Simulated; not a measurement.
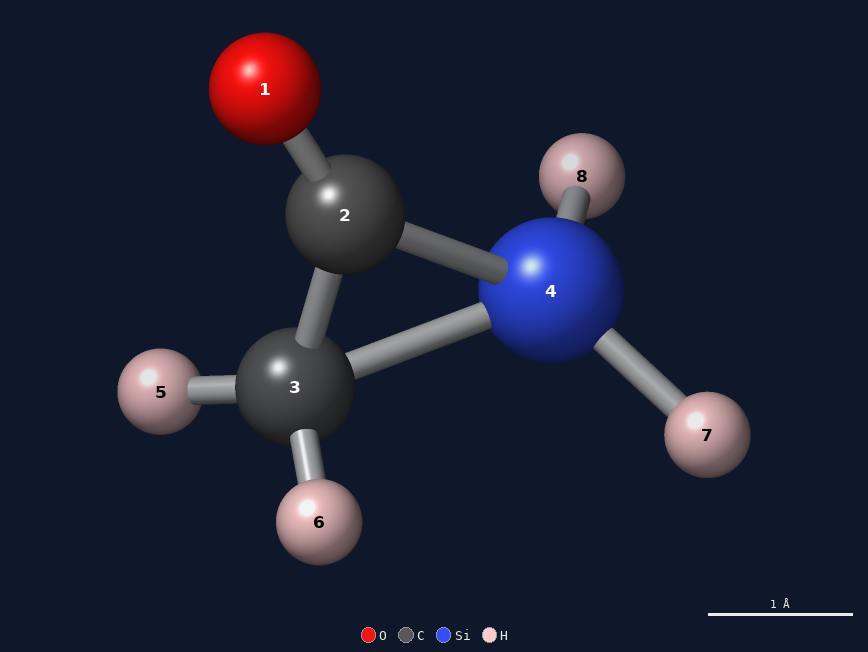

Computed geometry: PBE-D4/def2-SVP optimisation. No frequency run is at hand to confirm it as a minimum.

Give these bond angles: O1–C2–C3, O1–C2–Si4, C2–C3–Si4, C2–C3–H6, C2–Si4–C3, C2–Si4–H8, C3–C2–Si4, C3–Si4–H7, Si4–C3–H5, Si4–C3–H6, H5–C3–H6, H7–Si4–H8.

| angle | degrees |
| --- | --- |
| O1–C2–C3 | 138.8 |
| O1–C2–Si4 | 148.7 |
| C2–C3–Si4 | 67.2 |
| C2–C3–H6 | 111.5 |
| C2–Si4–C3 | 45.1 |
| C2–Si4–H8 | 118.3 |
| C3–C2–Si4 | 67.7 |
| C3–Si4–H7 | 113.3 |
| Si4–C3–H5 | 132.7 |
| Si4–C3–H6 | 104.9 |
| H5–C3–H6 | 112.3 |
| H7–Si4–H8 | 113.6 |

The run behind this (8 atoms in its input) took 21 s on 2 threads of Arm Neoverse V2. The host was shared, and the program was a development build.
